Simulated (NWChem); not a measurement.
## CH5FSi: energy and gradient calculation

The run: energy and gradient calculation of CH5FSi. Method and program: B3LYP/6-31G*, RKS (NWChem 7.3.0).

The geometry comes from this level: PBE0-D4/def2-TZVP.

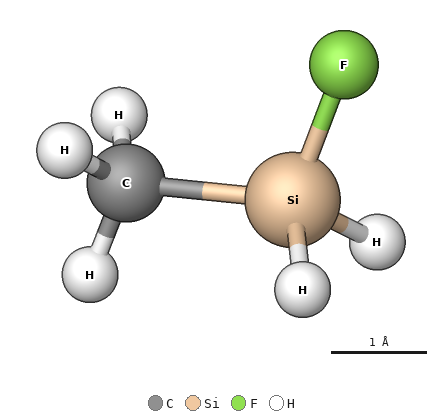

**Figure 1.** The structure as given in the input (ball-and-stick view, seen at a tilt).

Summary

| quantity | value |
| --- | --- |
| outcome | converged |
| total energy | −430.512894 hartree |
| basis functions | 59 |
| largest force | 0.555 eV/Å |
| dipole moment | 1.70 D |
| hardware | 1 thread of Intel Xeon @ 2.50GHz (Skylake/Cascade Lake), 16 GiB of memory available, shared host |
| wall time | 29 s |
| peak memory | 0.14 GiB |

Input
```
start test
title "CH5FSi gradient"
memory total 2200 mb
charge 0
geometry units bohr noautosym nocenter noautoz
   C   -0.98530320   1.32337521  -0.82581032
   Si   0.84735319  -1.21320417   0.74681976
   F    3.67835190  -1.22756609  -0.33788303
   H   -1.06278197   1.02517642  -2.86690350
   H   -2.92283940   1.34775267  -0.10676953
   H   -0.14588686   3.17530681  -0.46940797
   H    1.01799546  -0.79519675   3.51621340
   H   -0.25265638  -3.74392540   0.23810549
end
basis
   * library 6-31G*
end
dft
   xc b3lyp
   mult 1
   grid xfine
   convergence energy 1e-08
   iterations 100
   mulliken
   noprint "final vectors analysis"
end
task dft gradient
```

Command:
```bash
nwchem test.nw > test.out
```

Output
```
Northwest Computational Chemistry Package (NWChem) 7.3.0
             --------------------------------------------------------

           Job information
           ---------------

    nwchem branch   = 7.3.0
    use scalapack   = T
    input           = test.nw
    prefix          = test.
    data base       = ./test.db
    status          = startup
    nproc           =        1

           Memory information
           ------------------

    heap     =     72089600 doubles =      550.0 Mbytes
    stack    =     72089597 doubles =      550.0 Mbytes
    global   =    144179200 doubles =     1100.0 Mbytes (distinct from heap & stack)
    total    =    288358397 doubles =     2200.0 Mbytes
    verify   = yes
    hardfail = no

           Directory information
           ---------------------

  0 permanent = .
  0 scratch   = .

                                NWChem Input Module
                                -------------------

                                  CH5FSi gradient
                                  ---------------

                             Geometry "geometry" -> ""
                             -------------------------

 Output coordinates in a.u. (scale by  1.000000000 to convert to a.u.)

  No.       Tag          Charge          X              Y              Z
 ---- ---------------- ---------- -------------- -------------- --------------
    1 C                    6.0000    -0.98530320     1.32337521    -0.82581032
    2 Si                  14.0000     0.84735319    -1.21320417     0.74681976
    3 F                    9.0000     3.67835190    -1.22756609    -0.33788303
    4 H                    1.0000    -1.06278197     1.02517642    -2.86690350
    5 H                    1.0000    -2.92283940     1.34775267    -0.10676953
    6 H                    1.0000    -0.14588686     3.17530681    -0.46940797
    7 H                    1.0000     1.01799546    -0.79519675     3.51621340
    8 H                    1.0000    -0.25265638    -3.74392540     0.23810549

      Atomic Mass
      -----------

      C                 12.000000
      Si                27.976930
      F                 18.998400
      H                  1.007825

 Effective nuclear repulsion energy (a.u.)     115.9591154803

            Nuclear Dipole moment (a.u.)
            ----------------------------
        X                 Y               Z
 ---------------- ---------------- ----------------
    35.6901234100   -19.0835881800     2.7709053400

            XYZ format geometry
            -------------------
     8
 geometry
 C                    -0.52140004     0.70030005    -0.43700003
 Si                    0.44840003    -0.64200005     0.39520003
 F                     1.94650014    -0.64960005    -0.17880001
 H                    -0.56240004     0.54250004    -1.51710011
 H                    -1.54670011     0.71320005    -0.05650001
 H                    -0.07720001     1.68030012    -0.24840002
 H                     0.53870004    -0.42080003     1.86070013
 H                    -0.13370001    -1.98120014     0.12600001

 ==============================================================================
                                internuclear distances
 ------------------------------------------------------------------------------
       center one      |      center two      | atomic units |       a.u.
 ------------------------------------------------------------------------------
    2 Si               |   1 C                |     3.50229  |     3.50229
    3 F                |   2 Si               |     3.03172  |     3.03172
    4 H                |   1 C                |     2.06422  |     2.06422
    5 H                |   1 C                |     2.06680  |     2.06680
    6 H                |   1 C                |     2.06429  |     2.06429
    7 H                |   2 Si               |     2.80596  |     2.80596
    8 H                |   2 Si               |     2.80595  |     2.80595
 ------------------------------------------------------------------------------
                         number of included internuclear distances:          7
 ==============================================================================

 ==============================================================================
                                 internuclear angles
 ------------------------------------------------------------------------------
        center 1       |       center 2       |       center 3       |  degrees
 ------------------------------------------------------------------------------
    2 Si               |   1 C                |   4 H                |   111.04
    2 Si               |   1 C                |   5 H                |   110.05
    2 Si               |   1 C                |   6 H                |   111.07
    4 H                |   1 C                |   5 H                |   108.09
    4 H                |   1 C                |   6 H                |   108.40
    5 H                |   1 C                |   6 H                |   108.09
    1 C                |   2 Si               |   3 F                |   109.35
    1 C                |   2 Si               |   7 H                |   111.54
    1 C                |   2 Si               |   8 H                |   111.51
    3 F                |   2 Si               |   7 H                |   107.28
    3 F                |   2 Si               |   8 H                |   107.27
    7 H                |   2 Si               |   8 H                |   109.70
 ------------------------------------------------------------------------------
                            number of included internuclear angles:         12
 ==============================================================================

 Summary of "ao basis" -> "" (cartesian)
 ------------------------------------------------------------------------------
       Tag                 Description            Shells   Functions and Types
 ---------------- ------------------------------  ------  ---------------------
 *                           6-31G*                   on all atoms

                                 NWChem DFT Module
                                 -----------------

                                  CH5FSi gradient

                      Basis "ao basis" -> "ao basis" (cartesian)
                      -----
  [basis functions not shown]

 Summary of "ao basis" -> "ao basis" (cartesian)
 ------------------------------------------------------------------------------
       Tag                 Description            Shells   Functions and Types
 ---------------- ------------------------------  ------  ---------------------
 C                           6-31G*                  6       15   3s2p1d
 Si                          6-31G*                  8       19   4s3p1d
 F                           6-31G*                  6       15   3s2p1d
 H                           6-31G*                  2        2   2s

 Summary of "ao basis" -> "ao basis" (cartesian)
 ------------------------------------------------------------------------------
       Tag                 Description            Shells   Functions and Types
 ---------------- ------------------------------  ------  ---------------------
 C                           6-31G*                  6       15   3s2p1d
 Si                          6-31G*                  8       19   4s3p1d
 F                           6-31G*                  6       15   3s2p1d
 H                           6-31G*                  2        2   2s

  Caching 1-el integrals
  itol2e modified to match energy
  convergence criterion.
  tol_rho modified to match energy
  convergence criterion.

            General Information
            -------------------
          SCF calculation type: DFT
          Wavefunction type:  closed shell.
          No. of atoms     :     8
          No. of electrons :    34
           Alpha electrons :    17
            Beta electrons :    17
          Charge           :     0
          Spin multiplicity:     1
          Use of symmetry is: off; symmetry adaption is: off
          Maximum number of iterations: 100
          AO basis - number of functions:    59
                     number of shells:    30
          Convergence on energy requested:  1.00D-08
          Convergence on density requested:  1.00D-05
          Convergence on gradient requested:  5.00D-04

              XC Information
              --------------
                         B3LYP Method XC Potential
                     Hartree-Fock (Exact) Exchange  0.200
                        Slater Exchange Functional  0.800 local
                    Becke 1988 Exchange Functional  0.720 non-local
              Lee-Yang-Parr Correlation Functional  0.810
                  VWN I RPA Correlation Functional  0.190 local

             Grid Information
             ----------------
          Grid used for XC integration:  xfine
          Radial quadrature: Mura-Knowles
          Angular quadrature: Lebedev.
          Tag              B.-S. Rad. Rad. Pts. Rad. Cut. Ang. Pts.
          ---              ---------- --------- --------- ---------
          C                   0.70      100           8.0      1454
          Si                  1.10      125           8.0      1454
          F                   0.50      100          10.0      1454
          H                   0.35      100          10.0      1202
          Grid pruning is: on
          Number of quadrature shells:   825
          Spatial weights used:  Erf1

          Convergence Information
          -----------------------
          Convergence aids based upon iterative change in
          total energy or number of iterations.
          Levelshifting, if invoked, occurs when the
          HOMO/LUMO gap drops below (HL_TOL):  1.00D-02
          DIIS, if invoked, will attempt to extrapolate
          using up to (NFOCK): 10 stored Fock matrices.

                    Damping( 0%)  Levelshifting(0.5)       DIIS
                  --------------- ------------------- ---------------
          dE  on:    start            ASAP                start
          dE off:    2 iters        100 iters           100 iters

      Screening Tolerance Information
      -------------------------------
          Density screening/tol_rho:  1.00D-11
          AO Gaussian exp screening on grid/accAOfunc:  18
          CD Gaussian exp screening on grid/accCDfunc:  20
          XC Gaussian exp screening on grid/accXCfunc:  20
          Schwarz screening/accCoul:  1.00D-09

      Superposition of Atomic Density Guess
      -------------------------------------

 Sum of atomic energies:        -428.34105639

      Non-variational initial energy
      ------------------------------

 Total energy =    -429.432770
 1-e energy   =    -822.840132
 2-e energy   =     277.448246
 HOMO         =      -0.386438
 LUMO         =       0.065655

   Time after variat. SCF:      0.3

     ---------------------------------------------
      Total Density - Mulliken Population Analysis
     ---------------------------------------------

    Atom       Charge   Shell Charges
 -----------   ------   -------------------------------------------------------
    1 C    6     7.00   2.00  0.72  2.13  0.70  1.43  0.03
    2 Si  14    13.02   2.00  2.00  5.97  0.87  1.38  0.28  0.32  0.20
    3 F    9     9.59   2.00  1.00  3.48  0.82  2.18  0.11
    4 H    1     0.74   0.45  0.29
    5 H    1     0.73   0.45  0.28
    6 H    1     0.74   0.45  0.29
    7 H    1     1.09   0.48  0.61
    8 H    1     1.09   0.48  0.61
   Time prior to 1st pass:      0.3

 Grid_pts file          = ./test.gridpts.0
 Record size in doubles =  12289        No. of grid_pts per rec  =   3070
 Max. records in memory =    431        Max. recs in file   = *********

           Memory utilization after 1st SCF pass:
           Heap Space remaining (MW):       33.24            33235272
          Stack Space remaining (MW):       72.09            72089076

   convergence    iter        energy       DeltaE   RMS-Dens  Diis-err    time
 ---------------- ----- ----------------- --------- --------- ---------  ------
 d= 0,ls=0.0,diis     1   -430.4628255464 -5.46D+02  1.86D-02  5.06D-01     3.2
 Grid integrated density:      33.999999427711
 Requested integration accuracy:   0.10E-07
 d= 0,ls=0.0,diis     2   -430.4503817819  1.24D-02  9.36D-03  7.52D-01     5.6
 d= 0,ls=0.0,diis     3   -430.5108168576 -6.04D-02  1.41D-03  2.77D-02     8.2
 d= 0,ls=0.0,diis     4   -430.5127700211 -1.95D-03  4.79D-04  9.40D-04    10.9
 d= 0,ls=0.0,diis     5   -430.5128803464 -1.10D-04  1.20D-04  1.08D-04    13.6
  Resetting Diis
 d= 0,ls=0.0,diis     6   -430.5128938260 -1.35D-05  2.96D-05  2.57D-06    16.2
 d= 0,ls=0.0,diis     7   -430.5128941712 -3.45D-07  7.24D-06  6.46D-08    18.9
 d= 0,ls=0.0,diis     8   -430.5128941752 -4.02D-09  3.08D-06  4.42D-08    21.6

         Total DFT energy =     -430.512894175206
      One electron energy =     -825.599317921920
           Coulomb energy =      317.897574319490
    Exchange-Corr. energy =      -38.770266053034
 Nuclear repulsion energy =      115.959115480258

 Numeric. integr. density =       34.000000016111

     Total iterative time =     21.3s

     ---------------------------------------------
      Total Density - Mulliken Population Analysis
     ---------------------------------------------

    Atom       Charge   Shell Charges
 -----------   ------   -------------------------------------------------------
    1 C    6     6.69   1.99  0.67  2.15  0.68  1.18  0.02
    2 Si  14    13.25   2.00  1.99  5.96  1.01  1.67  0.19  0.24  0.19
    3 F    9     9.39   1.99  0.95  3.32  0.94  2.11  0.07
    4 H    1     0.82   0.52  0.30
    5 H    1     0.83   0.52  0.31
    6 H    1     0.82   0.52  0.30
    7 H    1     1.10   0.52  0.59
    8 H    1     1.10   0.52  0.59

     -------------------------------------------
      Total Density - Lowdin Population Analysis
     -------------------------------------------

    Atom       Charge   Shell Charges
 -----------   ------   -------------------------------------------------------
    1 C    6     6.67   1.98  0.37  1.95  0.35  1.55  0.47
    2 Si  14    13.41   2.00  1.97  5.88  0.38  1.51  0.28  0.64  0.75
    3 F    9     9.35   1.98  0.85  3.20  0.53  2.28  0.51
    4 H    1     0.82   0.48  0.34
    5 H    1     0.82   0.48  0.35
    6 H    1     0.82   0.48  0.34
    7 H    1     1.05   0.51  0.54
    8 H    1     1.06   0.52  0.54

 center of mass
 --------------
 x =   1.22430151 y =  -0.63057644 z =   0.07620836

 moments of inertia (a.u.)
 ------------------
         139.803794236111          86.170861506709          -4.884689488832
          86.170861506709         250.336481988073          35.832039580850
          -4.884689488832          35.832039580850         296.901835922439

     Multipole analysis of the density
     ---------------------------------

     L   x y z        total         alpha         beta         nuclear
     -   - - -        -----         -----         ----         -------
     0   0 0 0     -0.000000    -17.000000    -17.000000     34.000000

     1   1 0 0     -0.621847    -18.155985    -18.155985     35.690123
     1   0 1 0      0.249419      9.666504      9.666504    -19.083588
     1   0 0 1      0.016831     -1.377037     -1.377037      2.770905

     2   2 0 0    -21.515719    -84.979570    -84.979570    148.443421
     2   1 1 0      0.690336     34.450232     34.450232    -68.210129
     2   1 0 1      0.261396     -4.620613     -4.620613      9.502623
     2   0 2 0    -19.420864    -45.848238    -45.848238     72.275612
     2   0 1 1     -0.132894     11.818468     11.818468    -23.769831
     2   0 0 2    -19.247537    -26.523242    -26.523242     33.798947

            General Information
            -------------------
          SCF calculation type: DFT
          Wavefunction type:  closed shell.
          No. of atoms     :     8
          No. of electrons :    34
           Alpha electrons :    17
            Beta electrons :    17
          Charge           :     0
          Spin multiplicity:     1
          Use of symmetry is: off; symmetry adaption is: off
          Maximum number of iterations: 100
          AO basis - number of functions:    59
                     number of shells:    30
          Convergence on energy requested:  1.00D-08
          Convergence on density requested:  1.00D-05
          Convergence on gradient requested:  5.00D-04

              XC Information
              --------------
                         B3LYP Method XC Potential
                     Hartree-Fock (Exact) Exchange  0.200
                        Slater Exchange Functional  0.800 local
                    Becke 1988 Exchange Functional  0.720 non-local
              Lee-Yang-Parr Correlation Functional  0.810
                  VWN I RPA Correlation Functional  0.190 local

             Grid Information
             ----------------
          Grid used for XC integration:  xfine
          Radial quadrature: Mura-Knowles
          Angular quadrature: Lebedev.
          Tag              B.-S. Rad. Rad. Pts. Rad. Cut. Ang. Pts.
          ---              ---------- --------- --------- ---------
          C                   0.70      100           8.0      1454
          Si                  1.10      125           8.0      1454
          F                   0.50      100          10.0      1454
          H                   0.35      100          10.0      1202
          Grid pruning is: on
          Number of quadrature shells:   825
          Spatial weights used:  Erf1

          Convergence Information
          -----------------------
          Convergence aids based upon iterative change in
          total energy or number of iterations.
          Levelshifting, if invoked, occurs when the
          HOMO/LUMO gap drops below (HL_TOL):  1.00D-02
          DIIS, if invoked, will attempt to extrapolate
          using up to (NFOCK): 10 stored Fock matrices.

                    Damping( 0%)  Levelshifting(0.5)       DIIS
                  --------------- ------------------- ---------------
          dE  on:    start            ASAP                start
          dE off:    2 iters        100 iters           100 iters

      Screening Tolerance Information
      -------------------------------
          Density screening/tol_rho:  1.00D-11
          AO Gaussian exp screening on grid/accAOfunc:  18
          CD Gaussian exp screening on grid/accCDfunc:  20
          XC Gaussian exp screening on grid/accXCfunc:  20
          Schwarz screening/accCoul:  1.00D-09

                            NWChem DFT Gradient Module
                            --------------------------

                                  CH5FSi gradient

  charge          =   0.00
  wavefunction    = closed shell

                         DFT ENERGY GRADIENTS

    atom               coordinates                        gradient
                 x          y          z           x          y          z
   1 C      -0.985303   1.323375  -0.825810    0.002294  -0.001407   0.000326
   2 Si      0.847353  -1.213204   0.746820    0.001959   0.004281  -0.004583
   3 F       3.678352  -1.227566  -0.337883   -0.010074   0.000011   0.003877
   4 H      -1.062782   1.025176  -2.866904    0.000459  -0.000391   0.002126
   5 H      -2.922839   1.347753  -0.106770    0.002407  -0.000828  -0.000184
   6 H      -0.145887   3.175307  -0.469408   -0.000304  -0.002152   0.000139
   7 H       1.017995  -0.795197   3.516213    0.001432  -0.000223  -0.001361
   8 H      -0.252656  -3.743925   0.238105    0.001826   0.000709  -0.000339

                 ----------------------------------------
                 |  Time  |  1-e(secs)   |  2-e(secs)   |
                 ----------------------------------------
                 |  CPU   |       0.00   |       2.83   |
                 ----------------------------------------
                 |  WALL  |       0.00   |       2.83   |
                 ----------------------------------------

 Task  times  cpu:       27.9s     wall:       27.9s
 Total times  cpu:       27.9s     wall:       27.9s
```
